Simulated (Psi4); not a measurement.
Run report: H$_{2}$, frequency calculation (part 1 of 4)

- system: H$_{2}$, SMILES [H][H]
- method: PBE/6-31G*, RKS (Psi4 1.11)

The geometry was optimised with PBE/6-31G*.

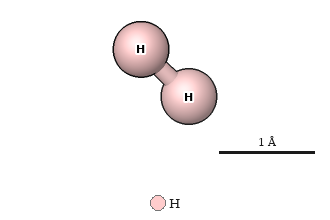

The structure (ball-and-stick view, seen at an oblique angle).

**Results in brief**

| quantity | value |
| --- | --- |
| outcome | converged |
| total energy | −1.161977 hartree |
| basis functions | 4 |
| zero-point energy | 0.009914 hartree |
| dipole moment | 0.00 D |
| wavenumbers, lowest and highest | 4352 cm⁻¹ |
| hardware | 1 thread of Intel Xeon @ 2.90GHz (Ice Lake), 64 GiB of memory available, shared host |
| wall time | 38 s |
| peak memory | 0.37 GiB |

**Input (calc.inp)**
```
memory 1600 MB

molecule geom {
  0 1
  H      0.60688177    -0.18854553     0.31456003
  H     -0.60688177     0.18854553    -0.31456003
  units bohr
  symmetry c1
}

set basis 6-31G*
set puream true
set scf_type pk
set dft_radial_points 250
set dft_spherical_points 1202
set rotational_symmetry_number 2

e_tot = freq('pbe')
```

Launched with:
```bash
psi4 -n 1 calc.inp calc.out
```

**Output**
```
Psi4 1.11 release

         ----------------------------------------------------------
                                   FINDIF
         ----------------------------------------------------------

  Using finite-differences of gradients to determine vibrational frequencies and
  normal modes. Resulting frequencies are only valid at stationary points.
    Generating geometries for use with 3-point formula.
    Displacement size will be 5.00e-03.
    Number of atoms is 2.
    Number of irreps is 1.
    Number of SALCs is 3.
    Translations projected? 1. Rotations projected? 0.
    Index of SALCs per irrep:
      1 :  0  1  2
    Number of SALCs per irrep:
      Irrep 1: 3
    Number of geometries (including reference) is 7.
    Number of displacements per irrep:
      Irrep 1: 6
 7 displacements needed ...

  //>>>>>>>>>>>>>>>>>>>>>>>>>>>>>>>>>>>//
  //    FiniteDifference Computations  //
  //<<<<<<<<<<<<<<<<<<<<<<<<<<<<<<<<<<<//

    -----------------------------------------------------------------------
                               Psi4 1.11 release

    h
    h
    h

    -----------------------------------------------------------------------

    Memory:     1.5 GiB
    Threads:    1
                ecpint, einsums, f̶o̶r̶t̶e̶, gauxc, gcp, g̶d̶m̶a̶, geometric, g̶p̶u̶_̶d̶f̶c̶c̶,
                i̶n̶t̶e̶g̶r̶a̶t̶o̶r̶x̶x̶, i̶p̶i̶, libefp, m̶d̶i̶, m̶p̶2̶d̶, m̶r̶c̶c̶, ooo,
                o̶p̶e̶n̶f̶e̶r̶m̶i̶o̶n̶p̶s̶i̶4̶, pcmsolver, p̶s̶i̶4̶f̶o̶c̶k̶c̶i̶, p̶s̶i̶x̶a̶s̶,
                p̶y̶e̶i̶n̶s̶u̶m̶s̶, r̶e̶s̶p̶, s̶i̶m̶i̶n̶t̶, s̶n̶s̶m̶p̶2̶,
                v̶2̶r̶d̶m̶_̶c̶a̶s̶s̶c̶f̶

gradient() will perform analytic gradient computation.

   => Loading Basis Set <=

    Name: 6-31G*
    Role: ORBITAL
    Keyword: BASIS

         ---------------------------------------------------------
                                   SCF
                              RKS Reference
                        1 Threads,   1525 MiB Core
         ---------------------------------------------------------

  ==> Geometry <==

    Molecular point group: c1
    Full point group: D_inf_h

    Geometry (in Bohr), charge = 0, multiplicity = 1:

       Center              X                  Y                   Z               Mass
    ------------   -----------------  -----------------  -----------------  -----------------
         H            0.709085969481    -0.000000000000    -0.000000000000     1.007825032230
         H           -0.709085969481     0.000000000000     0.000000000000     1.007825032230

  Running in c1 symmetry.

  Rotational constants: A = ************  B =     59.39930  C =     59.39930 [cm^-1]
  Rotational constants: A = ************  B = 1780746.14430  C = 1780746.14430 [MHz]
  Nuclear repulsion =    0.705133117167601

  Charge       = 0
  Multiplicity = 1
  Electrons    = 2
  Nalpha       = 1
  Nbeta        = 1

  ==> Algorithm <==

  SCF Algorithm Type is PK.
  DIIS enabled.
  MOM disabled.
  Fractional occupation disabled.
  Guess Type is SAD.
  Energy threshold   = 1.00e-08
  Density threshold  = 1.00e-08
  Integral threshold = 1.00e-12

  ==> Primary Basis <==

  Basis Set: 6-31G*
    Blend: 6-31G*
    Number of shells: 4
    Number of basis functions: 4
    Number of Cartesian functions: 4
    Spherical Harmonics?: true
    Max angular momentum: 0

  ==> DFT Potential <==

   => LibXC <=

    Version 7.1.2

   => Composite Functional: PBE <=

    PBE GGA Exchange-Correlation Functional

    Deriv               =              1
    GGA                 =           TRUE
    Meta                =          FALSE

    Exchange Hybrid     =          FALSE
    MP2 Hybrid          =          FALSE

   => Exchange Functionals <=

    1.0000     XC_GGA_X_PBE

   => Correlation Functionals <=

    1.0000     XC_GGA_C_PBE

   => LibXC Density Thresholds  <==

    XC_GGA_C_PBE:  1.00E-12
    XC_GGA_X_PBE:  1.00E-15

   => Molecular Quadrature <=

    Radial Scheme          =       TREUTLER
    Pruning Scheme         =           NONE
    Nuclear Scheme         =       TREUTLER

    Blocking Scheme        =         OCTREE
    BS radius alpha        =              1
    Pruning alpha          =              1
    Radial Points          =            250
    Spherical Points       =           1202
    Total Points           =         581934
    Total Blocks           =           4036
    Max Points             =            256
    Max Functions          =              4
    Weights Tolerance      =       1.00E-15

  ==> Integral Setup <==

  Using in-core PK algorithm.
   Calculation information:
      Number of atoms:                   2
      Number of AO shells:               4
      Number of primitives:              8
      Number of atomic orbitals:         4
      Number of basis functions:         4

      Integral cutoff                 1.00e-12
      Number of threads:                 1

  Performing in-core PK
  Using 110 doubles for integral storage.
  We computed 55 shell quartets total.
  Whereas there are 55 unique shell quartets.

  ==> DiskJK: Disk-Based J/K Matrices <==

    J tasked:                  Yes
    K tasked:                   No
    wK tasked:                  No
    Memory [MiB]:             1074
    Schwarz Cutoff:          1E-12

  Cached 100.0% of DFT collocation blocks in 0.069 [GiB].

  Minimum eigenvalue in the overlap matrix is 9.8378785126E-02.
  Reciprocal condition number of the overlap matrix is 3.4772731500E-02.
    Using symmetric orthogonalization.

  ==> Pre-Iterations <==

  SCF Guess: Superposition of Atomic Densities via on-the-fly atomic UHF (no occupation information).

   -------------------------
    Irrep   Nso     Nmo
   -------------------------
     A          4       4
   -------------------------
    Total       4       4
   -------------------------

  ==> Iterations <==

                        Total Energy        Delta E     RMS |[F,P]|

   @RKS iter SAD:    -0.95842756315421   -9.58428e-01   0.00000e+00
   @RKS iter   1:    -1.15687935688420   -1.98452e-01   1.91816e-02 DIIS/ADIIS
   @RKS iter   2:    -1.16165738454482   -4.77803e-03   4.82563e-03 DIIS/ADIIS
   @RKS iter   3:    -1.16197663935928   -3.19255e-04   3.80977e-05 DIIS
   @RKS iter   4:    -1.16197665928126   -1.99220e-08   5.28386e-08 DIIS
   @RKS iter   5:    -1.16197665928129   -3.37508e-14   5.07809e-11 DIIS
  Energy and wave function converged.

  ==> Post-Iterations <==

   Electrons on quadrature grid:
      Ntotal   =    2.0000000000 ; deviation = -4.714e-13

    Orbital Energies [Eh]
    ---------------------

    Doubly Occupied:

       1A     -0.379314

    Virtual:

       2A      0.076823     3A      0.556562     4A      1.047471

    Final Occupation by Irrep:
              A
    DOCC [     1 ]
    NA   [     1 ]
    NB   [     1 ]

  @RKS Final Energy:    -1.16197665928129

   => Energetics <=

    Nuclear Repulsion Energy =              0.7051331171676006
    One-Electron Energy =                  -2.4832877651952301
    Two-Electron Energy =                   1.3035567008161837
    DFT Exchange-Correlation Energy =      -0.6873787120698478
    Empirical Dispersion Energy =           0.0000000000000000
    VV10 Nonlocal Energy =                  0.0000000000000000
    Total Energy =                         -1.1619766592812937

Computation Completed

Properties will be evaluated at   0.000000,   0.000000,   0.000000 [a0]

Properties computed using the SCF density matrix

 Multipole Moments:

 ------------------------------------------------------------------------------------
     Multipole            Electronic (a.u.)      Nuclear  (a.u.)        Total (a.u.)
 ------------------------------------------------------------------------------------

 L = 1.  Multiply by 2.5417464519 to convert [e a0] to [Debye]
 Dipole X            :         -0.0000000            0.0000000           -0.0000000
 Dipole Y            :          0.0000000            0.0000000            0.0000000
 Dipole Z            :          0.0000000            0.0000000            0.0000000
 Magnitude           :                                                    0.0000000

 ------------------------------------------------------------------------------------

	total time  =          5 seconds =       0.08 minutes

         ------------------------------------------------------------
                                   SCF GRAD
         ------------------------------------------------------------

  ==> Geometry <==

    Molecular point group: c1
    Full point group: D_inf_h

    Geometry (in Bohr), charge = 0, multiplicity = 1:

       Center              X                  Y                   Z               Mass
    ------------   -----------------  -----------------  -----------------  -----------------
         H            0.709085969481    -0.000000000000    -0.000000000000     1.007825032230
         H           -0.709085969481     0.000000000000     0.000000000000     1.007825032230

  Nuclear repulsion =    0.705133117167601

  ==> Basis Set <==

  Basis Set: 6-31G*
    Blend: 6-31G*
    Number of shells: 4
    Number of basis functions: 4
    Number of Cartesian functions: 4
    Spherical Harmonics?: true
    Max angular momentum: 0

  ==> DirectJKGrad: Integral-Direct SCF Gradients <==

    Gradient:                    1
    J tasked:                  Yes
    K tasked:                   No
    wK tasked:                  No
    Integrals threads:           1
    Schwarz Cutoff:          1E-12

   => Molecular Quadrature <=

    Radial Scheme          =       TREUTLER
    Pruning Scheme         =           NONE
    Nuclear Scheme         =       TREUTLER

    Blocking Scheme        =         OCTREE
    BS radius alpha        =              1
    Pruning alpha          =              1
    Radial Points          =            250
    Spherical Points       =           1202
    Total Points           =         581934
    Total Blocks           =           4036
    Max Points             =            256
    Max Functions          =              4
    Weights Tolerance      =       1.00E-15

  -Total Gradient:
     Atom            X                  Y                   Z
    ------   -----------------  -----------------  -----------------
       1       -0.000001000457    -0.000000000000    -0.000000000000
       2        0.000001000457     0.000000000000     0.000000000000

	total time  =          1 seconds =       0.02 minutes

    Psi4 run time: 0:00:05.72

    -----------------------------------------------------------------------
                               Psi4 1.11 release

    h
    h
    h

    -----------------------------------------------------------------------

    Memory:     1.5 GiB
    Threads:    1
                ecpint, einsums, f̶o̶r̶t̶e̶, gauxc, gcp, g̶d̶m̶a̶, geometric, g̶p̶u̶_̶d̶f̶c̶c̶,
                i̶n̶t̶e̶g̶r̶a̶t̶o̶r̶x̶x̶, i̶p̶i̶, libefp, m̶d̶i̶, m̶p̶2̶d̶, m̶r̶c̶c̶, ooo,
                o̶p̶e̶n̶f̶e̶r̶m̶i̶o̶n̶p̶s̶i̶4̶, pcmsolver, p̶s̶i̶4̶f̶o̶c̶k̶c̶i̶, p̶s̶i̶x̶a̶s̶,
                p̶y̶e̶i̶n̶s̶u̶m̶s̶, r̶e̶s̶p̶, s̶i̶m̶i̶n̶t̶, s̶n̶s̶m̶p̶2̶,
                v̶2̶r̶d̶m̶_̶c̶a̶s̶s̶c̶f̶

gradient() will perform analytic gradient computation.

  ==> Geometry <==

    Molecular point group: c1
    Full point group: D_inf_h

    Geometry (in Bohr), charge = 0, multiplicity = 1:

       Center              X                  Y                   Z               Mass
    ------------   -----------------  -----------------  -----------------  -----------------
         H            0.705564187753    -0.000000000000    -0.000000000000     1.007825032230
         H           -0.705564187753     0.000000000000     0.000000000000     1.007825032230

  Running in c1 symmetry.

  Rotational constants: A = ************  B =     59.99375  C =     59.99375 [cm^-1]
  Rotational constants: A = ************  B = 1798567.48785  C = 1798567.48785 [MHz]
  Nuclear repulsion =    0.708652747232934

  Charge       = 0
  Multiplicity = 1
  Electrons    = 2
  Nalpha       = 1
  Nbeta        = 1

   => Molecular Quadrature <=

    Radial Scheme          =       TREUTLER
    Pruning Scheme         =           NONE
    Nuclear Scheme         =       TREUTLER

    Blocking Scheme        =         OCTREE
    BS radius alpha        =              1
    Pruning alpha          =              1
    Radial Points          =            250
    Spherical Points       =           1202
    Total Points           =         581924
    Total Blocks           =           4040
    Max Points             =            256
    Max Functions          =              4
    Weights Tolerance      =       1.00E-15

  ==> DiskJK: Disk-Based J/K Matrices <==

    J tasked:                  Yes
    K tasked:                   No
    wK tasked:                  No
    Memory [MiB]:             1074
    Schwarz Cutoff:          1E-12

  Cached 100.0% of DFT collocation blocks in 0.069 [GiB].

  Minimum eigenvalue in the overlap matrix is 9.7612758814E-02.
  Reciprocal condition number of the overlap matrix is 3.4459560691E-02.
    Using symmetric orthogonalization.

  ==> Iterations <==

                        Total Energy        Delta E     RMS |[F,P]|

   @RKS iter SAD:    -0.95771262327491   -9.57713e-01   0.00000e+00
   @RKS iter   1:    -1.15677538779542   -1.99063e-01   1.93579e-02 DIIS/ADIIS
   @RKS iter   2:    -1.16163884365345   -4.86346e-03   4.89724e-03 DIIS/ADIIS
   @RKS iter   3:    -1.16196759996921   -3.28756e-04   3.97823e-05 DIIS
   @RKS iter   4:    -1.16196762169007   -2.17209e-08   5.52065e-08 DIIS
   @RKS iter   5:    -1.16196762169012   -4.70735e-14   5.31535e-11 DIIS
  Energy and wave function converged.

  ==> Post-Iterations <==

   Electrons on quadrature grid:
      Ntotal   =    2.0000000000 ; deviation = -4.767e-13

    Final Occupation by Irrep:
              A
    DOCC [     1 ]
    NA   [     1 ]
    NB   [     1 ]

  @RKS Final Energy:    -1.16196762169012

   => Energetics <=

    Nuclear Repulsion Energy =              0.7086527472329341
    One-Electron Energy =                  -2.4882028409458474
    Two-Electron Energy =                   1.3061440289798147
    DFT Exchange-Correlation Energy =      -0.6885615569570200
    Empirical Dispersion Energy =           0.0000000000000000
    VV10 Nonlocal Energy =                  0.0000000000000000
    Total Energy =                         -1.1619676216901187

Computation Completed

Properties will be evaluated at   0.000000,   0.000000,   0.000000 [a0]

Properties computed using the SCF density matrix

 Multipole Moments:

 ------------------------------------------------------------------------------------
     Multipole            Electronic (a.u.)      Nuclear  (a.u.)        Total (a.u.)
 ------------------------------------------------------------------------------------

 L = 1.  Multiply by 2.5417464519 to convert [e a0] to [Debye]
 Dipole X            :          0.0000000            0.0000000            0.0000000
 Dipole Y            :         -0.0000000            0.0000000           -0.0000000
 Dipole Z            :         -0.0000000            0.0000000           -0.0000000
 Magnitude           :                                                    0.0000000

 ------------------------------------------------------------------------------------

	total time  =          4 seconds =       0.07 minutes

         ------------------------------------------------------------
                                   SCF GRAD
         ------------------------------------------------------------

  ==> Geometry <==

    Molecular point group: c1
    Full point group: D_inf_h

    Geometry (in Bohr), charge = 0, multiplicity = 1:
```
